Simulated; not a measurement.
Run report: Te, geometry relaxation (part 1 of 2)

The run: geometry relaxation of Te (Fd-3m, 2 atoms in the cell). Method and program: DFT, PBE, PAW with the program's default frozen-core files, scalar-relativistic, no spin polarisation.

The structure was built on a prototype by a generator; it need not be a known phase. It belongs to a series of runs on one base structure; here: diamond relaxed, PAW files. Figures and captions count atoms from 1; the log counts them from 0 in places.

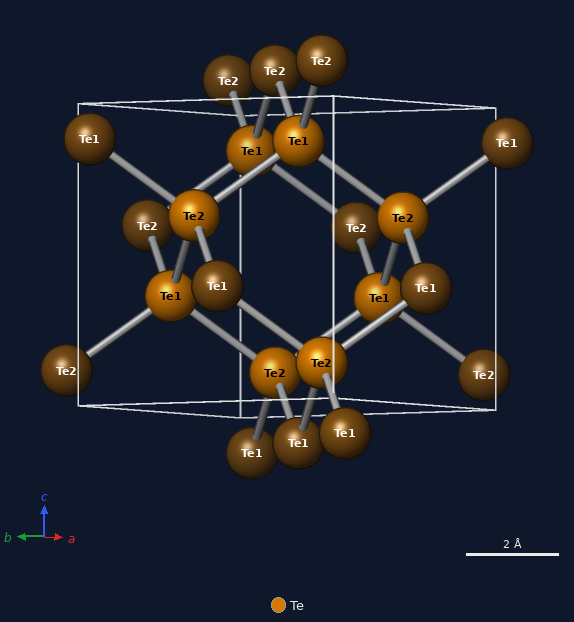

Fig. 1: The input geometry (ball-and-stick view of the cell 4 times as large as that of the calculation, set on its symmetry axes, seen at an oblique angle; neighbours outside the cell are drawn fainter; atoms are numbered from 1 in the order of the input). Near neighbours in the crystal (not all of them lie inside the picture): Te has 4 Te at 2.87 Å.

### Key numbers

- outcome: converged
- space group (tolerance 0.01 Å): Fd-3m (227)
- electrons treated: 32
- free energy: −13959.0836 eV
- Fermi energy: 5.300 eV
- pressure: 0.00 GPa
- final volume: 92.73 Å³
- largest force (length of the vector) at the end: under 0.001 eV/Å
- final cell: a = 5.081 Å, b = 5.081 Å, c = 5.081 Å, α = 60.00°, β = 60.00°, γ = 60.00°
- hardware: 1 thread of Arm Neoverse V1, 24 GiB of memory available, shared host
- wall time: 36 s
- peak memory: 0.4 GiB

### Input
```yaml
crystal:
  lattice:
    - [0.0, 3.309552974, 3.309552974]
    - [3.309552974, 0.0, 3.309552974]
    - [3.309552974, 3.309552974, 0.0]
  atoms:
    - { symbol: Te, position: [-0.125, -0.125, -0.125] }
    - { symbol: Te, position: [0.125, 0.125, 0.125] }
kpoints:
  mp_grid: { grid: [11, 11, 11] }
scf:
  occupations: { method: fermi_dirac, width: 0.05 }
hamiltonian:
  xc: pbe
  pseudopotentials: { kind: paw }
output:
  forces: true
  stress: true
  write_density: true
  write_potential: true
  elf: true
  volumetric_format: npy
relax:
  f_tol: 0.005
  max_steps: 40
  cell: {}
```

Launched with:
```bash
dft run input.yaml --threads 1 --pin off --max-ram 3072MiB --backend cpu --events-out ev --progress --plain --runs-dir out
```

### Log
```
Engine: dft, aarch64-unknown-linux-gnu
Pseudopotentials: kind: paw
Pseudopotential: Te, paw, valence charge 16, recommended cutoff 420 eV (normal), Te.paw
Functional definition: PBE
  parameter kappa = 0.804
  parameter beta = 0.06672455060314922
  exchange = pbe_x(kappa = kappa, mu = beta*pi^2/3)
  correlation = pbe_c(beta = beta)
Crystal: 2 atoms, lattice volume = 72.500 Å³
Basis set: ecut = 420 eV, 1411 PW (Γ), exchange–correlation on 64×64×64 points (8 copies of the dense FFT grid, shifted against one another)
Bands: 20, of which v1, the nominal top of the filled ones, is band 16 counted from 1 (15 counted from 0)
Symmetry: 48 space group operations
Space group: Fd-3m (ITA 227), of the structure as read, at distance tolerance 4.2e-5 Å
k-points: 56 of 1331
Non-local potential: Te, projectors of the file, l = 0: 2, l = 1: 2, l = 2: 2, l = 3: 2
PAW form: soft (Blöchl's): semilocal exchange-correlation on the pseudo side does not see the compensation charge
PAW one-centre angular grid: Te, 590 points (default); XC on 64 Gauss nodes
Initial density: superposition of atomic densities (neutral atoms: chi_scale 0, normalization atom), corrected by the library's trained network
Initial wavefunctions: pseudopotential atomic-orbital guess
Functional: x = pbe(κ = 0.804, μ = 0.2195149727645171), c = pbe(β = 0.06672455060314922)
SCF iter   1: F=—  HF=-13958.520636 eV  |F-HF|=—  |Δ(HF+E_count)|=         —  Δρ=1.25e-3  dr2=1.08e-3  ethr=1.77e-3  ⟨swp⟩=6.6  Hψ=5893  notcnv=0
preconditioner: auto → LDOS  [metal: Δε(μ)=0.017 eV  Ē_g=9.341 eV  σ=0.050 eV  W_gap=0.08  n_scr=14 (ndim 8)  ℏωp=15.1 eV  f_vac=0.108  D(μ)=2.14/eV (n_scr^D=14)  β→1.0]
SCF iter   2: F=—  HF=-13958.520617 eV  |F-HF|=—  |Δ(HF+E_count)|=   1.92e-5  Δρ=6.00e-4  dr2=2.04e-4  ethr=3.37e-6  ⟨swp⟩=2.1  Hψ=2692  notcnv=0
SCF iter   3: F=—  HF=-13958.520574 eV  |F-HF|=—  |Δ(HF+E_count)|=   4.32e-5  Δρ=2.20e-4  dr2=5.40e-5  ethr=6.38e-7  ⟨swp⟩=2.0  Hψ=2028  notcnv=0
SCF iter   4: F=—  HF=-13958.520557 eV  |F-HF|=—  |Δ(HF+E_count)|=   1.67e-5  Δρ=8.03e-5  dr2=4.98e-6  ethr=1.69e-7  ⟨swp⟩=3.0  Hψ=2119  notcnv=0
SCF iter   5: F=—  HF=-13958.520555 eV  |F-HF|=—  |Δ(HF+E_count)|=   2.05e-6  Δρ=1.60e-5  dr2=2.16e-7  ethr=1.56e-8  ⟨swp⟩=2.0  Hψ=2028  notcnv=0
SCF iter   6: F=-13958.520555 eV  HF=-13958.520555 eV  |F-HF|=8.95e-10  |Δ(HF+E_count)|=   1.17e-7  Δρ=1.44e-6  dr2=1.56e-9  ethr=3.13e-10  ⟨swp⟩=9.5  Hψ=7551  notcnv=0
SCF 1 converged in 6 iterations: F = -13958.520555 eV  dr2 = 1.56e-9
  greatest PAW one-centre occupation: 0.998 electrons in one spin orbital (limit 2), on the Te atom at site 1 (counted from 0), in its partial waves of l = 2
relax step   1: F+E_penalty+E_count = -13958.52055480 eV  Δ(F+E_penalty+E_count) = +0.000e0 eV  max|allowed force component| = 2.313e-18 eV/Å  Δτ_max = 0.0000 Å  P = +11.069 GPa  Ω = 72.500 Å³  (6 SCF iters, dr2 threshold 1.00e-7 eV, accepted)
Crystal: 2 atoms, lattice volume = 83.628 Å³
Basis set: ecut = 420 eV, 1639 PW (Γ), exchange–correlation on 64×64×64 points (8 copies of the dense FFT grid, shifted against one another)
Initial density: handed on by an earlier stage of this run
Initial wavefunctions: those handed on with the density
iter 1 solved again at ethr=4.71e-6 eV; its pass at ethr=3.10e-3 eV (dr2=1.51e-3 eV) is discarded
SCF iter   1: F=—  HF=-13958.993684 eV  |F-HF|=—  |Δ(HF+E_count)|=         —  Δρ=1.04e-3  dr2=1.46e-3  ethr=4.71e-6  ⟨swp⟩=1.9  Hψ=7856  notcnv=0
preconditioner: auto → LDOS  [metal: Δε(μ)=0.023 eV  Ē_g=8.827 eV  σ=0.050 eV  W_gap=0.11  n_scr=14 (ndim 8)  ℏωp=14.1 eV  f_vac=0.169  D(μ)=2.08/eV (n_scr^D=14)  β→1.0]
SCF iter   2: F=—  HF=-13958.993444 eV  |F-HF|=—  |Δ(HF+E_count)|=   2.40e-4  Δρ=3.64e-4  dr2=1.27e-4  ethr=4.57e-6  ⟨swp⟩=2.9  Hψ=2022  notcnv=0
SCF iter   3: F=—  HF=-13958.993467 eV  |F-HF|=—  |Δ(HF+E_count)|=   2.24e-5  Δρ=1.50e-4  dr2=2.51e-5  ethr=3.97e-7  ⟨swp⟩=2.0  Hψ=1999  notcnv=0
SCF iter   4: F=—  HF=-13958.993452 eV  |F-HF|=—  |Δ(HF+E_count)|=   1.52e-5  Δρ=2.62e-5  dr2=3.31e-7  ethr=7.84e-8  ⟨swp⟩=2.0  Hψ=2030  notcnv=0
SCF iter   5: F=-13958.993452 eV  HF=-13958.993452 eV  |F-HF|=8.02e-9  |Δ(HF+E_count)|=   5.75e-7  Δρ=2.69e-6  dr2=3.25e-9  ethr=6.25e-10  ⟨swp⟩=9.3  Hψ=7501  notcnv=0
SCF 2 converged in 5 iterations: F = -13958.993452 eV  dr2 = 3.25e-9
relax step   2: F+E_penalty+E_count = -13958.99345212 eV  Δ(F+E_penalty+E_count) = -4.729e-1 eV  max|allowed force component| = 3.816e-17 eV/Å  Δτ_max = 0.0000 Å  P = +3.436 GPa  Ω = 83.628 Å³  energy of the carried Pulay correction = -1.627e-3 eV  (5 SCF iters, dr2 threshold 2.00e-7 eV, accepted)
Crystal: 2 atoms, lattice volume = 89.821 Å³
Basis set: ecut = 420 eV, 1807 PW (Γ), exchange–correlation on 64×64×64 points (8 copies of the dense FFT grid, shifted against one another)
iter 1 solved again at ethr=1.78e-6 eV; its pass at ethr=3.10e-3 eV (dr2=5.71e-4 eV) is discarded
SCF iter   1: F=—  HF=-13959.073623 eV  |F-HF|=—  |Δ(HF+E_count)|=         —  Δρ=4.86e-4  dr2=3.81e-4  ethr=1.78e-6  ⟨swp⟩=2.0  Hψ=7633  notcnv=0
preconditioner: auto → LDOS  [metal: Δε(μ)=0.026 eV  Ē_g=8.600 eV  σ=0.050 eV  W_gap=0.13  n_scr=14 (ndim 8)  ℏωp=13.6 eV  f_vac=0.200  D(μ)=2.10/eV (n_scr^D=14)  β→1.0]
SCF iter   2: F=—  HF=-13959.073517 eV  |F-HF|=—  |Δ(HF+E_count)|=   1.06e-4  Δρ=1.86e-4  dr2=3.02e-5  ethr=1.19e-6  ⟨swp⟩=3.0  Hψ=2075  notcnv=0
SCF iter   3: F=—  HF=-13959.073532 eV  |F-HF|=—  |Δ(HF+E_count)|=   1.47e-5  Δρ=8.22e-5  dr2=8.23e-6  ethr=9.45e-8  ⟨swp⟩=2.0  Hψ=2011  notcnv=0
SCF iter   4: F=-13959.073527 eV  HF=-13959.073527 eV  |F-HF|=1.56e-7  |Δ(HF+E_count)|=   5.08e-6  Δρ=1.23e-5  dr2=7.35e-8  ethr=6.25e-10  ⟨swp⟩=7.9  Hψ=7900  notcnv=0
SCF 3 converged in 4 iterations: F = -13959.073527 eV  dr2 = 7.35e-8
relax step   3: F+E_penalty+E_count = -13959.07352714 eV  Δ(F+E_penalty+E_count) = -8.008e-2 eV  max|allowed force component| = 1.388e-17 eV/Å  Δτ_max = 0.0000 Å  P = +0.892 GPa  Ω = 89.821 Å³  energy of the carried Pulay correction = -2.436e-3 eV  (4 SCF iters, dr2 threshold 2.00e-7 eV, accepted)
Crystal: 2 atoms, lattice volume = 92.215 Å³
iter 1 solved again at ethr=2.18e-7 eV; its pass at ethr=3.10e-3 eV (dr2=6.96e-5 eV) is discarded
SCF iter   1: F=—  HF=-13959.080603 eV  |F-HF|=—  |Δ(HF+E_count)|=         —  Δρ=1.73e-4  dr2=5.36e-5  ethr=2.18e-7  ⟨swp⟩=2.0  Hψ=7852  notcnv=0
preconditioner: auto → LDOS  [metal: Δε(μ)=0.022 eV  Ē_g=8.523 eV  σ=0.050 eV  W_gap=0.11  n_scr=14 (ndim 8)  ℏωp=13.4 eV  f_vac=0.203  D(μ)=2.10/eV (n_scr^D=14)  β→1.0]
SCF iter   2: F=—  HF=-13959.080599 eV  |F-HF|=—  |Δ(HF+E_count)|=   3.46e-6  Δρ=7.17e-5  dr2=4.15e-6  ethr=1.67e-7  ⟨swp⟩=2.2  Hψ=1927  notcnv=0
SCF iter   3: F=—  HF=-13959.080600 eV  |F-HF|=—  |Δ(HF+E_count)|=   9.50e-7  Δρ=3.20e-5  dr2=1.32e-6  ethr=1.30e-8  ⟨swp⟩=2.0  Hψ=2025  notcnv=0
SCF iter   4: F=-13959.080600 eV  HF=-13959.080600 eV  |F-HF|=1.91e-8  |Δ(HF+E_count)|=   7.89e-7  Δρ=4.11e-6  dr2=8.46e-9  ethr=6.25e-10  ⟨swp⟩=7.1  Hψ=7731  notcnv=0
SCF 4 converged in 4 iterations: F = -13959.080600 eV  dr2 = 8.46e-9
relax step   4: F+E_penalty+E_count = -13959.08059967 eV  Δ(F+E_penalty+E_count) = -7.073e-3 eV  max|allowed force component| = 2.429e-17 eV/Å  Δτ_max = 0.0000 Å  P = +0.110 GPa  Ω = 92.215 Å³  energy of the carried Pulay correction = -2.733e-3 eV  (4 SCF iters, dr2 threshold 2.00e-7 eV, accepted)
Crystal: 2 atoms, lattice volume = 92.561 Å³
iter 1 solved again at ethr=2.52e-8 eV; its pass at ethr=3.10e-3 eV (dr2=8.08e-6 eV) is discarded
SCF iter   1: F=—  HF=-13959.080666 eV  |F-HF|=—  |Δ(HF+E_count)|=         —  Δρ=2.45e-5  dr2=1.14e-6  ethr=2.52e-8  ⟨swp⟩=3.5  Hψ=7251  notcnv=0
preconditioner: auto → LDOS  [metal: Δε(μ)=0.021 eV  Ē_g=8.513 eV  σ=0.050 eV  W_gap=0.11  n_scr=14 (ndim 8)  ℏωp=13.4 eV  f_vac=0.203  D(μ)=2.10/eV (n_scr^D=14)  β→1.0]
SCF iter   2: F=—  HF=-13959.080680 eV  |F-HF|=—  |Δ(HF+E_count)|=   1.40e-5  Δρ=1.14e-5  dr2=9.60e-8  ethr=3.58e-9  ⟨swp⟩=2.0  Hψ=2026  notcnv=0
SCF iter   3: F=—  HF=-13959.080680 eV  |F-HF|=—  |Δ(HF+E_count)|=   1.92e-8  Δρ=5.02e-6  dr2=3.32e-8  ethr=9.41e-11  ⟨swp⟩=8.7  Hψ=7276  notcnv=0
SCF iter   4: F=-13959.080680 eV  HF=-13959.080680 eV  |F-HF|=3.37e-10  |Δ(HF+E_count)|=   1.92e-8  Δρ=5.56e-7  dr2=1.50e-10  ethr=9.41e-11  ⟨swp⟩=8.1  Hψ=6517  notcnv=0
SCF 5 converged in 4 iterations: F = -13959.080680 eV  dr2 = 1.50e-10
relax step   5: F+E_penalty+E_count = -13959.08067994 eV  Δ(F+E_penalty+E_count) = -8.027e-5 eV  max|allowed force component| = 2.776e-17 eV/Å  Δτ_max = 0.0000 Å  P = +0.004 GPa  Ω = 92.561 Å³  energy of the carried Pulay correction = -2.775e-3 eV  (4 SCF iters, dr2 threshold 3.01e-8 eV, accepted)
Basis set: ecut = 420 eV, 1807 PW (Γ), exchange–correlation on 72×72×72 points (8 copies of the dense FFT grid, shifted against one another)
Initial wavefunctions: pseudopotential atomic-orbital guess (no wavefunctions were taken with the density)
iter 1 solved again at ethr=2.15e-7 eV; its pass at ethr=3.10e-3 eV (dr2=6.89e-5 eV) is discarded
SCF iter   1: F=—  HF=-13959.076650 eV  |F-HF|=—  |Δ(HF+E_count)|=         —  Δρ=4.06e-4  dr2=6.63e-6  ethr=2.15e-7  ⟨swp⟩=3.1  Hψ=8695  notcnv=0
preconditioner: auto → LDOS  [metal: Δε(μ)=0.021 eV  Ē_g=8.517 eV  σ=0.050 eV  W_gap=0.11  n_scr=14 (ndim 8)  ℏωp=13.4 eV  f_vac=0.202  D(μ)=2.10/eV (n_scr^D=14)  β→1.0]
SCF iter   2: F=—  HF=-13959.083608 eV  |F-HF|=—  |Δ(HF+E_count)|=   6.96e-3  Δρ=2.36e-5  dr2=9.36e-7  ethr=2.07e-8  ⟨swp⟩=3.5  Hψ=2521  notcnv=0
SCF iter   3: F=—  HF=-13959.083606 eV  |F-HF|=—  |Δ(HF+E_count)|=   1.51e-6  Δρ=9.26e-6  dr2=1.96e-7  ethr=2.93e-9  ⟨swp⟩=2.0  Hψ=1434  notcnv=0
SCF iter   4: F=—  HF=-13959.083607 eV  |F-HF|=—  |Δ(HF+E_count)|=   8.97e-7  Δρ=3.22e-6  dr2=6.62e-9  ethr=6.12e-10  ⟨swp⟩=2.1  Hψ=1541  notcnv=0
SCF iter   5: F=—  HF=-13959.083607 eV  |F-HF|=—  |Δ(HF+E_count)|=   3.22e-9  Δρ=7.73e-7  dr2=6.14e-10  ethr=2.07e-11  ⟨swp⟩=2.0  Hψ=2025  notcnv=0
SCF iter   6: F=-13959.083607 eV  HF=-13959.083607 eV  |F-HF|=4.91e-11  |Δ(HF+E_count)|=   2.64e-9  Δρ=1.17e-7  dr2=1.46e-11  ethr=1.00e-12  ⟨swp⟩=5.0  Hψ=6120  notcnv=0
SCF 6 converged in 6 iterations: F = -13959.083607 eV  dr2 = 1.46e-11
relax step   6: F+E_penalty+E_count = -13959.08360694 eV  Δ(F+E_penalty+E_count) = -2.927e-3 eV  max|allowed force component| = 3.585e-17 eV/Å  Δτ_max = 0.0000 Å  P = +0.051 GPa  Ω = 92.561 Å³  stress off target by 5.11e-2 GPa  SCF on the basis re-selected at this cell (its energy is not comparable with the rows above)  (6 SCF iters)
basis re-selected at this cell: Δ(F+E_penalty+E_count) = -2.927e-3 eV, ΔP = +0.047 GPa vs the last step (what re-selecting the basis moved, of the pressure what is left beyond the Pulay correction that the steps carried, after the strain that the cell walked since its last selection, with what the two solves' SCF thresholds leave and, on support functions, any second-order correction that the steps lacked; it is no measure of the basis error at this ecutwfc). The dense FFT grid was sized anew with the basis: this SCF ran on 36×36×36 points, the steps before it on 32×32×32, so part of this shift can come from that change (see relax.cell in the input reference). This SCF's stress stands 5.11e-2 GPa from its target on what of the cell is left free (relax.cell.stress_tol is 5.00e-2 GPa) and its largest allowed force component is 3.59e-17 eV/Å (relax.f_tol is 5.00e-3 eV/Å): not within both, so this SCF does not close the relaxation
Crystal: 2 atoms, lattice volume = 92.729 Å³
Basis set: ecut = 420 eV, 1837 PW (Γ), exchange–correlation on 72×72×72 points (8 copies of the dense FFT grid, shifted against one another)
iter 1 solved again at ethr=5.59e-9 eV; its pass at ethr=3.10e-3 eV (dr2=1.79e-6 eV) is discarded
SCF iter   1: F=—  HF=-13959.083619 eV  |F-HF|=—  |Δ(HF+E_count)|=         —  Δρ=1.25e-5  dr2=2.46e-7  ethr=5.59e-9  ⟨swp⟩=3.0  Hψ=6908  notcnv=0
preconditioner: auto → LDOS  [metal: Δε(μ)=0.021 eV  Ē_g=8.508 eV  σ=0.050 eV  W_gap=0.10  n_scr=14 (ndim 8)  ℏωp=13.4 eV  f_vac=0.204  D(μ)=2.10/eV (n_scr^D=14)  β→1.0]
SCF iter   2: F=—  HF=-13959.083617 eV  |F-HF|=—  |Δ(HF+E_count)|=   1.87e-6  Δρ=4.19e-6  dr2=1.77e-8  ethr=7.68e-10  ⟨swp⟩=2.6  Hψ=1874  notcnv=0
SCF iter   3: F=-13959.083617 eV  HF=-13959.083617 eV  |F-HF|=4.45e-9  |Δ(HF+E_count)|=   3.85e-9  Δρ=1.76e-6  dr2=3.70e-9  ethr=2.04e-11  ⟨swp⟩=8.0  Hψ=6083  notcnv=0
SCF 7 converged in 3 iterations: F = -13959.083617 eV  dr2 = 3.70e-9
relax step   7: F+E_penalty+E_count = -13959.08361688 eV  Δ(F+E_penalty+E_count) = -9.934e-6 eV  max|allowed force component| = 2.429e-17 eV/Å  Δτ_max = 0.0000 Å  P = +0.003 GPa  Ω = 92.729 Å³  energy of the carried Pulay correction = -1.828e-5 eV  (3 SCF iters, dr2 threshold 6.53e-9 eV, accepted)
iter 1 solved again at ethr=2.16e-7 eV; its pass at ethr=3.10e-3 eV (dr2=6.91e-5 eV) is discarded
SCF iter   1: F=—  HF=-13959.083145 eV  |F-HF|=—  |Δ(HF+E_count)|=         —  Δρ=8.09e-5  dr2=1.37e-7  ethr=2.16e-7  ⟨swp⟩=3.1  Hψ=8706  notcnv=0
preconditioner: auto → LDOS  [metal: Δε(μ)=0.021 eV  Ē_g=8.509 eV  σ=0.050 eV  W_gap=0.10  n_scr=14 (ndim 8)  ℏωp=13.4 eV  f_vac=0.204  D(μ)=2.10/eV (n_scr^D=14)  β→1.0]
SCF iter   2: F=—  HF=-13959.083629 eV  |F-HF|=—  |Δ(HF+E_count)|=   4.84e-4  Δρ=2.25e-6  dr2=9.53e-9  ethr=4.28e-10  ⟨swp⟩=2.9  Hψ=2154  notcnv=0
SCF iter   3: F=—  HF=-13959.083629 eV  |F-HF|=—  |Δ(HF+E_count)|=   2.84e-8  Δρ=9.28e-7  dr2=2.17e-9  ethr=2.98e-11  ⟨swp⟩=3.0  Hψ=2178  notcnv=0
SCF iter   4: F=—  HF=-13959.083629 eV  |F-HF|=—  |Δ(HF+E_count)|=   7.75e-9  Δρ=5.25e-7  dr2=1.86e-10  ethr=6.78e-12  ⟨swp⟩=2.0  Hψ=2034  notcnv=0
SCF iter   5: F=-13959.083629 eV  HF=-13959.083629 eV  |F-HF|=2.18e-11  |Δ(HF+E_count)|=  9.82e-11  Δρ=6.98e-8  dr2=4.41e-12  ethr=1.00e-12  ⟨swp⟩=5.0  Hψ=5791  notcnv=0
SCF 8 converged in 5 iterations: F = -13959.083629 eV  dr2 = 4.41e-12
relax step   8: F+E_penalty+E_count = -13959.08362938 eV  Δ(F+E_penalty+E_count) = -1.251e-5 eV  max|allowed force component| = 3.238e-17 eV/Å  Δτ_max = 0.0000 Å  P = +0.003 GPa  Ω = 92.729 Å³  stress off target by 2.77e-3 GPa  SCF on the basis re-selected at this cell (its energy is not comparable with the rows above)  (5 SCF iters)
```

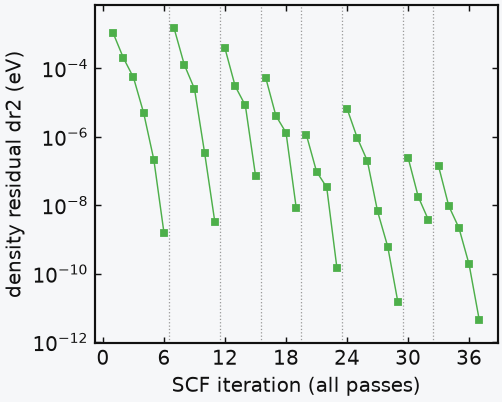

Fig. 2: Convergence of the self-consistent field: density residual dr2 against the SCF iteration. The dotted lines part the SCF passes of the relaxation: geometry steps, rejected trials and re-solves on a re-selected basis. The 8 passes take 3 to 6 iterations each, 37 in all.
